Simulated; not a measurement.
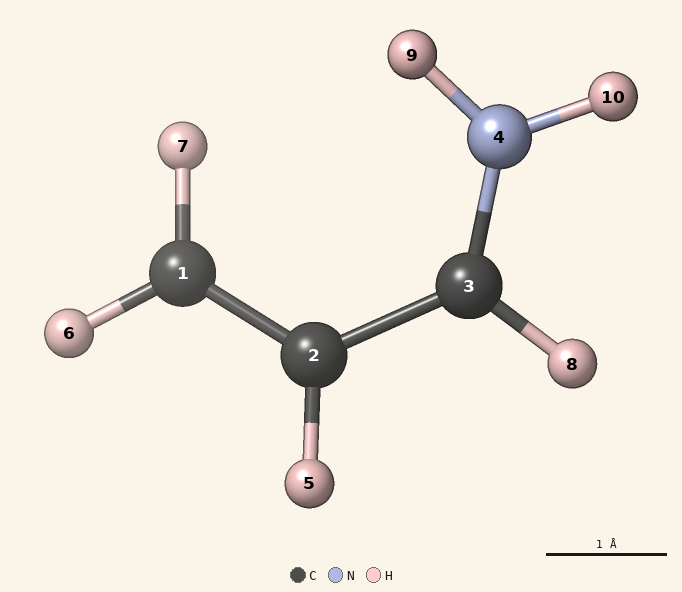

Orthographic view. Distant atoms are faded towards the background colour. The species has charge +1 and is a spin singlet. The geometry was computed by an optimisation with PBE0-D4/def2-TZVP. No frequency run is at hand to confirm it as a minimum.

Write a Z-matrix (Å, degrees) in the order of the atom numbers, with these reference atoms: 2 to 1; 3 to 2, 1; 4 to 3, 2, 1; 5 to 2, 1, 3; 6 to 1, 2, 5; 7 to 1, 6, 2; 8 to 3, 4, 2; 9 to 4, 3, 8; 10 to 4, 9, 3.

```
C  
C    1   1.338
C    2   1.433   1   124.0
N    3   1.289   2   126.0   1    19.6
H    2   1.084   1   120.5   3  -175.9
H    1   1.084   2   120.6   5     2.4
H    1   1.086   6   116.0   2   177.7
H    3   1.088   4   115.6   2  -179.3
H    4   1.013   3   122.2   8  -176.9
H    4   1.012   9   116.7   3  -179.4
```

Time and hardware: the PBE0-D4/def2-TZVP run behind this (10 atoms in its input) needed 18 s of wall time on 2 threads of AMD EPYC 9R45. The host was shared, so the time is rough. The program was a development build.
